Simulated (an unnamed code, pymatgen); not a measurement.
# Powder indexing, worked

A single-phase powder gives the lines below with Cu Kα (mean) X-rays, λ = 1.54184 Å. Its formula is Cu0.6Mn0.4S2Na. Its calculated density is 2.63 g/cm³.

Calculated pattern (pymatgen): kinematic powder X-ray diffraction, neutral independent atoms without anomalous dispersion, Lorentz-polarisation factor of an unpolarised beam without monochromator, no thermal factor. Listed are lines of intensity 2 or more between 5° and 60°.

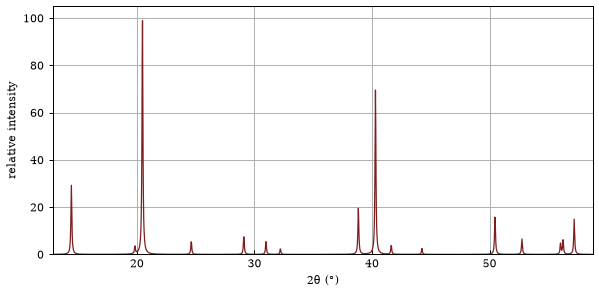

```
2θ (°)      I
14.424   29.2
19.831    3.2
20.472  100.0
24.625    5.6
29.097    8.0
30.980    5.5
32.206    2.4
38.841   19.5
40.290   22.8
40.300   47.4
41.637    3.9
44.249    2.5
50.462   13.9
50.489    2.6
52.758    6.5
56.041    4.8
56.257    6.0
57.203   14.9
```

**Task.** Index the lines, give the cell and say what the absences tell of the space group.

The lines index on orthorhombic axes, where 1/d² = h²/a² + k²/b² + l²/c². Least squares over the listed lines gives 1/a² = 0.046506, 1/b² = 0.006630 and 1/c² = 0.023374 Å⁻².

```
2θ (°)  1/d² obs  hkl  1/d² calc
14.424   0.02652  020    0.02652
19.831   0.04989  021    0.04989
20.472   0.05313  110    0.05314
24.625   0.07651  111    0.07651
29.097   0.10617  130    0.10617
30.980   0.12001  022    0.12001
32.206   0.12944  041    0.12945
38.841   0.18602  200    0.18602
40.290   0.19957  042    0.19957
40.300   0.19967  132    0.19967
41.637   0.21254  220    0.21254
44.249   0.23867  060    0.23866
50.462   0.30574  152    0.30574
50.489   0.30604  222    0.30604
52.758   0.33216  062    0.33216
56.041   0.37135  170    0.37135
56.257   0.37398  004    0.37399
57.203   0.38560  242    0.38559
```

Cell: a = 4.6371 Å, b = 12.2817 Å, c = 6.5408 Å; volume 372.5 Å³. The axes may be named in another order, which changes the symbols below.

All indices obey h+k=2n, so the lattice is C-centred (C). Further conditions: h0l: l=2n (conditions on zones mark glide planes, those on rows screw axes). Absences alone leave Cmc2_1, C2cm and Cmcm; intensities must choose among them.

Z = ρV/(1.6605 M) = 2.63 × 372.5/(1.6605 × 147.22) = 4.01, so Z = 4.

The structure behind the pattern is Cu₀.₆Mn₀.₄S₂Na in Cmcm (no. 63):

| site | atom | x | y | z | occupancy |
| --- | --- | --- | --- | --- | --- |
| 4c | Cu/Mn | 0 | 0.9969 | 3/4 | 0.6/0.4 |
| 8f | S | 1/2 | 0.6178 | 0.9951 | 1 |
| 4c | Na | 0 | 0.6821 | 3/4 | 1 |

The structure is made up (other elements in a known structure type) and was relaxed with DFT (PBEsol) in that symmetry; it need not be stable. For this simulation it was changed by hand, without relaxation: Mn replaces 0.4 of the Cu.

Measured cost of the runs behind these results (NaCuS2), all on 4 threads of Arm Neoverse V2, shared host:

| program | run | level | atoms | k-mesh | cutoff | wall time |
| --- | --- | --- | --- | --- | --- | --- |
| pymatgen | X-ray powder pattern | – | – | – | – | 0.97 s |
| unnamed code | cell relaxation | PBEsol, spin-polarised | 8 | 7×7×5 | 420 eV | 78 s |

[Logs are printed without paths, hosts, clocks, repeated set-up lines and the standing remarks that a program may print on its own settings, such as how far it seeks lower states.]

[A formula made up here can match a known compound.]
